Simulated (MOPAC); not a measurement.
**C2H5ClGe (SMILES C[CH2][Ge][Cl]): MNDO**

What is the adiabatic ionisation energy of C2H5ClGe at MNDO? 

Program for the calculation: MOPAC 23.2.5.

## Step 1: Starting point

C2H5ClGe has 9 atoms, charge 0, and is taken as a singlet. As SMILES, `C[CH2][Ge][Cl]`. All atoms were displaced at random from a relaxed shape. The run starts from this shape.

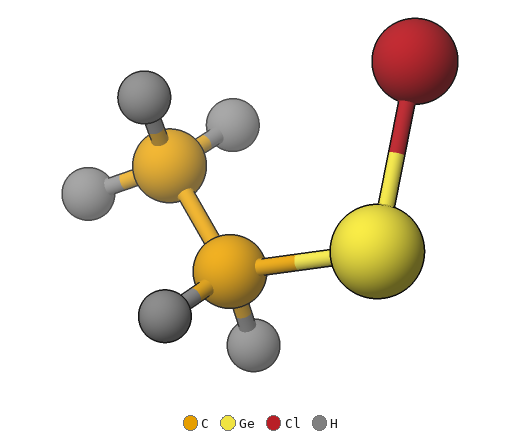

The structure, seen from a chosen angle (carbon amber, germanium yellow, chlorine red, hydrogen grey).

## Step 2: A structure relaxation at MNDO

Input file mol.mop:

```
MNDO GRADIENTS GNORM=0.02 CYCLES=300 DISP PRECISE AUX(PRECISION=9) THREADS=1
C2H5ClGe optimise
C[CH2][Ge][Cl]
C -0.156307 1 0.936409 1 -0.023770 1
C -0.094167 1 -0.428529 1 0.647412 1
Ge 0.558335 1 -2.042058 1 -0.300948 1
Cl 0.830622 1 -1.211062 1 -2.302500 1
H -0.829518 1 0.890596 1 -0.893721 1
H -0.523650 1 1.709919 1 0.661192 1
H 0.805386 1 1.237709 1 -0.377144 1
H 0.561047 1 -0.384078 1 1.563057 1
H -1.060171 1 -0.749145 1 1.061717 1
```

On the command line:

```
mopac mol.mop
```

mol.out:

```text
MOPAC v23.2.5
MNDO CALCULATION RESULTS
[...]
 *  GNORM      - EXIT WHEN GRADIENT NORM DROPS BELOW 0.020
[...]
           Empirical Formula: C2 H5 Ge Cl  =     9 atoms
      MOLECULAR POINT GROUP   :   Cs
[...]
 CYCLE:     1 TIME:   0.000 TIME LEFT:  2.00D  GRAD.:    78.142 HEAT: -13.23416
[...]
 CYCLE:    89 TIME:   0.000 TIME LEFT:  2.00D  GRAD.:     0.018 HEAT: -17.96905
[...]
     SCF FIELD WAS ACHIEVED
[...]
                              SUM =        -17.96905 KCAL/MOL = FINAL HEAT OF FORMATION
          TOTAL ENERGY            =       -761.93439 EV
          ELECTRONIC ENERGY       =      -2026.51261 EV
          CORE-CORE REPULSION     =       1264.57822 EV
          COSMO AREA              =        131.17 SQUARE ANGSTROMS
          COSMO VOLUME            =        125.04 CUBIC ANGSTROMS
          GRADIENT NORM           =          0.01776          =       0.00592 PER ATOM
          IONIZATION POTENTIAL    =          8.508901 EV
          HOMO LUMO ENERGIES (EV) =         -8.509 -0.484
          NO. OF FILLED LEVELS    =         12
          MOLECULAR WEIGHT        =        137.1045         POINT GROUP:  C1
[...]
                             CARTESIAN COORDINATES
   1    C       -0.016890623     1.010188089     0.368598514
   2    C       -0.329928818    -0.477578901     0.417165379
   3   Ge        0.979046563    -1.683922867    -0.310988732
   4   Cl        0.381373427    -1.757811555    -2.458831649
   5    H        0.096774093     1.373758652    -0.673749507
   6    H       -0.827136436     1.605756123     0.838057407
   7    H        0.921946450     1.247946166     0.912638017
   8    H       -0.504731427    -0.758752457     1.479884050
   9    H       -1.307112893    -0.645700030    -0.088994511
           Empirical Formula: C2 H5 Ge Cl  =     9 atoms
      MOLECULAR POINT GROUP   :   C1
[...]
              NET ATOMIC CHARGES AND DIPOLE CONTRIBUTIONS
  ATOM NO.   TYPE          CHARGE      No. of ELECS.   s-Pop       p-Pop
    1          C           0.060076        3.9399     1.21465     2.72527
    2          C          -0.533979        4.5340     1.29749     3.23649
    3         Ge           1.096794        2.9032     1.71148     1.19172
    4         Cl          -0.621637        7.6216     1.99054     5.63110
    5          H          -0.010040        1.0100     1.01004
    6          H          -0.004167        1.0042     1.00417
    7          H          -0.022394        1.0224     1.02239
    8          H           0.010994        0.9890     0.98901
    9          H           0.024354        0.9756     0.97565
 DIPOLE           X         Y         Z       TOTAL
 POINT-CHG.     4.594    -2.454     4.725     7.032
 HYBRID        -3.508     2.447    -0.802     4.351
 SUM            1.086    -0.008     3.923     4.071
[...]
 * JOB ENDED NORMALLY *
[...]
```

It took 0.28 s on 1 thread of Arm Neoverse N1, shared host.

Steps, from the record of the run:

| step | energy from the first frame kept (eV) | largest force (eV/Å) |
| --- | --- | --- |
| 0 | 0.0000 | 1.7687 |
| 4 | -0.1203 | 0.9664 |
| 8 | -0.1433 | 0.1753 |
| 12 | -0.1474 | 0.0958 |
| 16 | -0.1492 | 0.0480 |
| 20 | -0.1494 | 0.0073 |
| 24 | -0.1495 | 0.0401 |
| 28 | -0.1513 | 0.0391 |
| 32 | -0.1545 | 0.0822 |
| 36 | -0.1598 | 0.0913 |
| 40 | -0.1664 | 0.0657 |
| 44 | -0.1752 | 0.0606 |
| 48 | -0.1823 | 0.1240 |
| 52 | -0.1878 | 0.2856 |
| 56 | -0.1921 | 0.0965 |
| 60 | -0.1995 | 0.1329 |
| 64 | -0.2033 | 0.0462 |
| 68 | -0.2050 | 0.0316 |
| 72 | -0.2052 | 0.0073 |
| 76 | -0.2052 | 0.0041 |
| 80 | -0.2052 | 0.0401 |
| 84 | -0.2053 | 0.0066 |
| 88 | -0.2053 | 0.0004 |

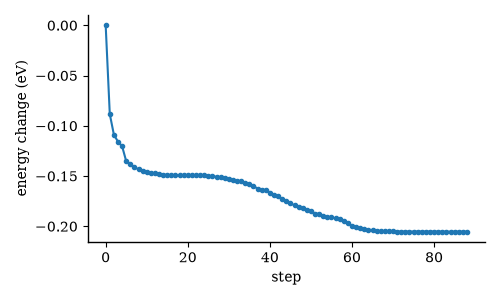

Energy along the run.

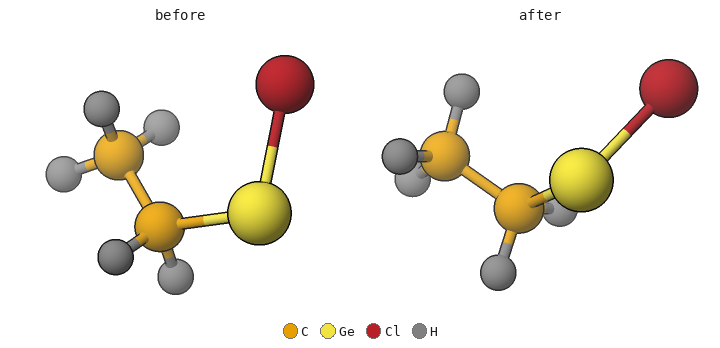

Before and after, at one scale.

After the run. Bond lengths: C1–C2 1.521 Å, C2–Ge3 1.923 Å, Ge3–Cl4 2.231 Å, C1–H5 1.110 Å, C1–H6 1.110 Å, C1–H7 1.111 Å, C2–H8 1.113 Å, C2–H9 1.113 Å. Some angles: C1–C2–Ge3 117.5°, C2–Ge3–Cl4 101.7°, C1–C2–H8 108.1°, C1–C2–H9 108.3°, Ge3–C2–H8 108.1°, Ge3–C2–H9 109.3°, C2–C1–H5 111.8°, C2–C1–H6 111.2°, C2–C1–H7 111.6°, H8–C2–H9 105.0°.

## Step 3: The doublet cation: a structure relaxation at MNDO

Input file run.mop:

```
GNORM=0.05 CYCLES=300 DISP CHARGE=1 MNDO AUX(PRECISION=6) THREADS=1


C     -0.016891 1     1.010188 1     0.368599 1
C     -0.329929 1    -0.477579 1     0.417165 1
Ge     0.979047 1    -1.683923 1    -0.310989 1
Cl     0.381373 1    -1.757812 1    -2.458832 1
H      0.096774 1     1.373759 1    -0.673750 1
H     -0.827136 1     1.605756 1     0.838057 1
H      0.921946 1     1.247946 1     0.912638 1
H     -0.504731 1    -0.758752 1     1.479884 1
H     -1.307113 1    -0.645700 1    -0.088995 1
```

On the command line:

```
mopac run.mop
```

run.out, cut to the lines that bear on the results:

```text
MOPAC v23.2.5
MNDO CALCULATION RESULTS
[...]
 *  GNORM      - EXIT WHEN GRADIENT NORM DROPS BELOW 0.050
[...]
           Empirical Formula: C2 H5 Ge Cl  =     9 atoms
      MOLECULAR POINT GROUP   :   C1
[...]
 CYCLE:     1 TIME:   0.008 TIME LEFT:  2.00D  GRAD.:    48.267 HEAT:  170.6220
[...]
 CYCLE:   148 TIME:   0.008 TIME LEFT:  2.00D  GRAD.:     0.065 HEAT:  165.9347
[...]
     SCF FIELD WAS ACHIEVED
[...]
                              SUM =        165.93466 KCAL/MOL = FINAL HEAT OF FORMATION
          TOTAL ENERGY            =       -753.95957 EV
          ELECTRONIC ENERGY       =      -1997.51544 EV
          CORE-CORE REPULSION     =       1243.55587 EV
          COSMO AREA              =        131.21 SQUARE ANGSTROMS
          COSMO VOLUME            =        123.04 CUBIC ANGSTROMS
          GRADIENT NORM           =          0.06463          =       0.02154 PER ATOM
          IONIZATION POTENTIAL    =         15.906444 EV
          ALPHA SOMO LUMO (EV)    =        -15.906 -7.414
          BETA  SOMO LUMO (EV)    =        -16.690 -7.412
          NO. OF ALPHA ELECTRONS  =         12
          NO. OF BETA  ELECTRONS  =         11
          MOLECULAR WEIGHT        =        137.1045         POINT GROUP:  C1
[...]
                             CARTESIAN COORDINATES
[...]
              NET ATOMIC CHARGES AND DIPOLE CONTRIBUTIONS
  ATOM NO.   TYPE          CHARGE      No. of ELECS.   s-Pop       p-Pop
    1          C           0.039334        3.9607     1.21858     2.74209
    2          C          -0.511793        4.5118     1.27375     3.23804
    3         Ge           1.654372        2.3456     1.18408     1.16154
    4         Cl          -0.389028        7.3890     1.98803     5.40100
    5          H           0.009271        0.9907     0.99073
    6          H           0.052987        0.9470     0.94701
    7          H           0.002263        0.9977     0.99774
    8          H           0.067907        0.9321     0.93209
    9          H           0.074685        0.9253     0.92531
 DIPOLE           X         Y         Z       TOTAL
 POINT-CHG.     3.086    -1.335     4.659     5.745
 HYBRID        -1.160     0.625     0.025     1.318
 SUM            1.926    -0.710     4.683     5.113
[...]
                    (S**2)  =    0.753062
[...]
 * JOB ENDED NORMALLY *
[...]
```

It took 0.36 s on 1 thread of Arm Neoverse N1, shared host.

Steps, from the record of the run:

| step | energy from the first frame kept (eV) | largest force (eV/Å) |
| --- | --- | --- |
| 0 | 0.0000 | 1.6299 |
| 6 | -0.1287 | 1.1901 |
| 12 | -0.1936 | 0.2336 |
| 18 | -0.2012 | 0.0397 |
| 24 | -0.2021 | 0.0120 |
| 30 | -0.2024 | 0.0111 |
| 36 | -0.2032 | 0.0209 |
| 42 | -0.2032 | 0.0017 |
| 48 | -0.2032 | 0.0050 |
| 54 | -0.2032 | 0.0019 |
| 60 | -0.2032 | 0.0019 |
| 66 | -0.2032 | 0.0020 |
| 72 | -0.2032 | 0.0020 |
| 78 | -0.2033 | 0.0110 |
| 84 | -0.2033 | 0.0019 |
| 90 | -0.2033 | 0.0022 |
| 96 | -0.2033 | 0.0019 |
| 102 | -0.2033 | 0.0018 |
| 108 | -0.2033 | 0.0020 |
| 114 | -0.2033 | 0.0019 |
| 120 | -0.2033 | 0.0019 |
| 126 | -0.2033 | 0.0019 |
| 132 | -0.2033 | 0.0020 |
| 138 | -0.2033 | 0.0019 |
| 144 | -0.2033 | 0.0020 |
| 147 | -0.2033 | 0.0020 |

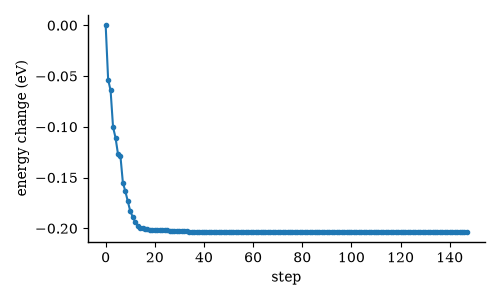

Energy along the run.

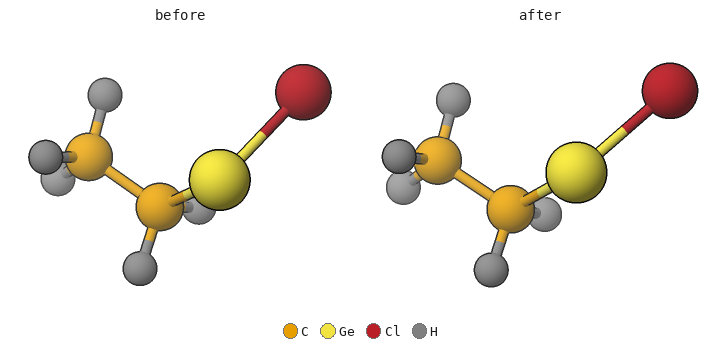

Before and after, at one scale.

After the run. Bond lengths: C1–C2 1.531 Å, C2–Ge3 1.894 Å, Ge3–Cl4 2.163 Å, C1–H5 1.109 Å, C1–H6 1.108 Å, C1–H7 1.110 Å, C2–H8 1.114 Å, C2–H9 1.114 Å. Some angles: C1–C2–Ge3 116.4°, C2–Ge3–Cl4 121.1°, C1–C2–H8 107.7°, C1–C2–H9 107.7°, Ge3–C2–H8 109.6°, Ge3–C2–H9 110.0°, C2–C1–H5 111.3°, C2–C1–H6 110.4°, C2–C1–H7 111.1°, H8–C2–H9 104.8°.

## Step 4: Outcome

Level: MNDO.

| quantity | value |
| --- | --- |
| run 1, MNDO: total energy at the end | -28.00057 Eh |
| run 1, MNDO: dipole moment | 4.07 D |
| run 1, MNDO: HOMO energy | -8.51 eV |
| run 1, MNDO: LUMO energy | -0.48 eV |
| run 1, MNDO: HOMO–LUMO gap | 8.03 eV |
| run 1, MNDO: heat of formation | -18.0 kcal/mol |
| doublet cation: total energy at the end | -27.70750 Eh |
| doublet cation: HOMO energy (α spin) | -15.91 eV |
| doublet cation: LUMO energy (α spin) | -7.41 eV |
| doublet cation: heat of formation | 165.9 kcal/mol |
| doublet cation: ⟨S²⟩ | 0.753 |
| adiabatic ionisation energy (to the doublet cation, no zero-point term) | 7.975 eV |

**Reading.** The adiabatic ionisation energy (to the doublet cation, no zero-point term) is 7.97 eV (769 kJ/mol). The optimisation (run 1, MNDO) took 88 steps and changed the energy by -0.205 eV. The optimisation (doublet cation) took 147 steps and changed the energy by -0.203 eV.
